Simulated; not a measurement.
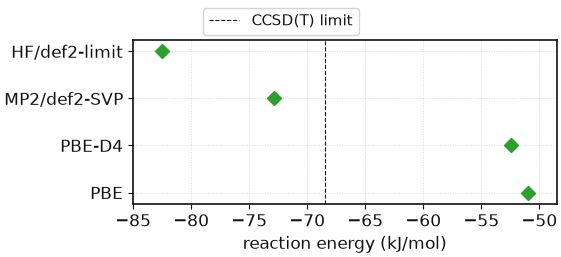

Electronic reaction energy of B₂SiH₆O (BOB[SiH3]) + CH₅N (CN) → CH₇NSi (CN[SiH3]) + B₂H₄O (BOB) (SMILES in brackets) at several levels (functionals in def2-TZVPP unless a basis is named), isolated molecules at PBE0-D4 triple-zeta geometries, minima by their frequencies, no zero-point or thermal terms. The line is frozen-core CCSD(T) at the basis limit (MP2 extrapolated from triple and quadruple zeta, plus CCSD(T) less MP2 in a smaller set). No dispersion term is added to PBE. The distance of MP2/def2-SVP to the limit includes basis error.

What do zero-point energy and temperature add?

Answer. Zero-point change −3.4 kJ/mol; at 298.15 K and 1 bar the CCSD(T) limit plus thermal terms gives an enthalpy of reaction of −72.9 and a free energy of −68.4 kJ/mol (harmonic PBE0-D4 modes, ideal gas).

Give the values.

Answer.
| level | kJ/mol | less CCSD(T) limit |
| --- | --- | --- |
| HF/def2-limit | −82.5 | −14.0 |
| MP2/def2-SVP | −72.8 | −4.4 |
| PBE-D4 | −52.5 | 16.0 |
| PBE | −51.0 | 17.5 |
| CCSD(T) limit | −68.5 | 0.0 |

Note: one conformer of each flexible molecule.
